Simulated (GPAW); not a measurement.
# 1T-PtSTe monolayer: dipole along the normal against field, fitted and tested on a withheld row

System: 1T-PtSTe monolayer, 1 Te, 1 Pt and 1 S in the cell. Cell as run: a = 3.808, b = 3.808, c = 20.619 Å, angles 90.0, 90.0, 120.0°, 3 atoms. From the study “1T-PtSTe monolayer in an electric field”.

Method: GPAW, PAW setups; layer in a repeated cell with vacuum, relaxation of atoms and in-plane cell; induced dipole against applied field (GPAW 26.7.0). Settings shared by all rows: cutoff 400 eV. The levels nearest the Fermi level on the mesh lie 0.904 eV apart, so the slab is gapped there: the smearing puts the Fermi level inside the gap, and from either face the ionisation energy is the work function plus 0.49 eV. Both are Kohn-Sham levels on the mesh, and semilocal gaps are too small, so the affinity tends to come out too large and the ionisation energy too small. The relaxation of atoms and cell ran in a fully periodic cell without the dipole layer, so the atoms of this polar layer felt a small spurious field. The layer's cell and atoms come from the relaxation; spin-orbit coupling and temperature are left out.

Results; the value marked ? is withheld:

```tsv
field (V/Å)	dipole along the normal (e·Å)
-0.2	-0.1726
-0.1	-0.1382
-0.05	-0.1210
0	-0.1040
0.05	-0.0865
0.1	?
0.2	-0.0346
0.3	0.0001
```

**Question.** Fit the rows given and predict the dipole along the normal at field = 0.1 V/Å.

**Law.** In a weak field the induced dipole is proportional to the field, so the points should lie on a straight line whose intercept is the permanent dipole. In symbols, p = c0 + c1 F, with dipole along the normal in e·Å.

**Fit.** Least squares on 7 rows: the means are 0.0285714 for F and -0.0938286 for the value; the sums about the means are Sxx = 0.179286 and Sxy = 0.0619407. So c1 = Sxy/Sxx = 0.345486 and c0 = -0.0938286 − c1 × 0.0285714 = -0.1037.

```tsv
field (V/Å)	computed	fit	computed − fit
-0.2	-0.1726	-0.17280	0.00020
-0.1	-0.1382	-0.13825	0.00005
-0.05	-0.1210	-0.12097	-0.00003
0	-0.1040	-0.10370	-0.00030
0.05	-0.0865	-0.08643	-0.00007
0.2	-0.0346	-0.03460	0.00000
0.3	0.0001	-0.00005	0.00015
```

The slope, 0.345 e Å²/V, is the response of the cell; times 14.40 eV Å it is a polarisability volume α of 4.97 Å³. Over the cell's area of 12.56 Å², 4πα/A = 4.98 Å, which in a slab model is d (1 − 1/ε).

**Prediction.** At field = 0.1 V/Å the law predicts -0.06915 e·Å. The computed value is -0.0692 e·Å, within one unit of its last digit of the prediction. The row lies between fitted rows, so this is an interpolation. The miss is of the size of the rounding of the printed values.

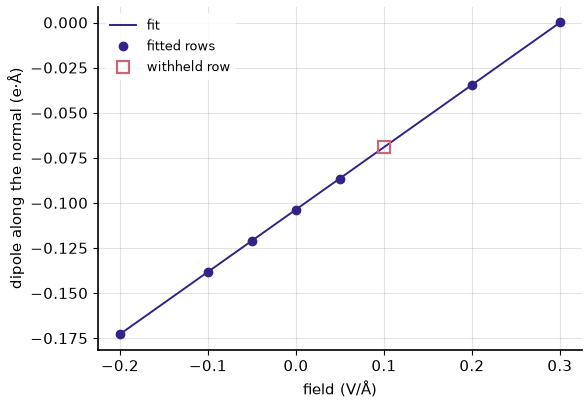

The rows, the fitted law and the withheld row.

Measured cost of this study's runs, whether or not they are used above (GPAW, whole script, PBE, TePtS, 3 atoms, k-mesh 9×9, cutoff 400 eV): 8 runs, 31 s to 1.8 min each, on 1 thread of Arm Neoverse V2, shared host.

[Logs are printed without paths, hosts, clocks, repeated set-up lines and the standing remarks that a program may print on its own settings, such as how far it seeks lower states.]

[Hosts, paths, dates, database ids (printed as entryN), source tags and the programs' standing remarks are cut or masked in the printed files.]
